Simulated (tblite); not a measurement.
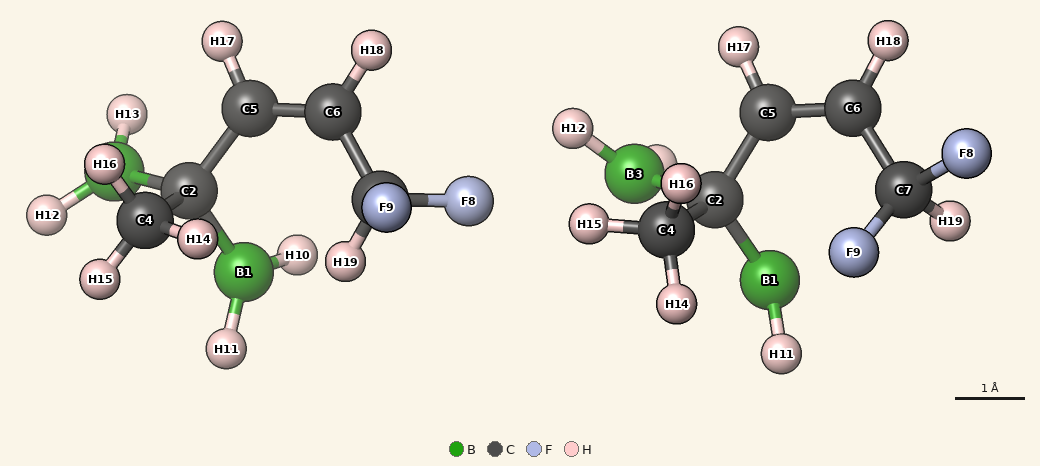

Two geometries of C5H10B2F2, drawn at one scale. One is the start of a relaxation, the other its converged end. Style: ball-and-stick. Shown at a tilt.

The calculation used tblite, GFN2-xTB geometry optimisation, gas phase. 

### Which one is relaxed?

The left one is the relaxed one. The atom that moves furthest after the best rigid fit is F8 (1.55 Å). Largest moves by element: F 1.55 Å, H 1.43 Å, B 0.16 Å, C 0.16 Å. Near-neighbour distances that change, for instance: C7–F8 1.413 → 1.358 Å, C2–C4 1.499 → 1.548 Å, C4–H15 1.129 → 1.086 Å, B1–H10 1.202 → 1.169 Å. Among the angles between lasting bonds that change: B3–C2–C5 104.0° → 112.9°, B3–C2–C4 104.5° → 112.2°, H10–B1–H11 112.9° → 120.1°. Among other motions, groups turn about C6–C7 by about 75°, C2–C4 by about 60°. Over 168 geometry steps the energy falls by 1.338 eV. Cost: 2 s on 1 thread of Arm Neoverse N1, with other jobs on the host.
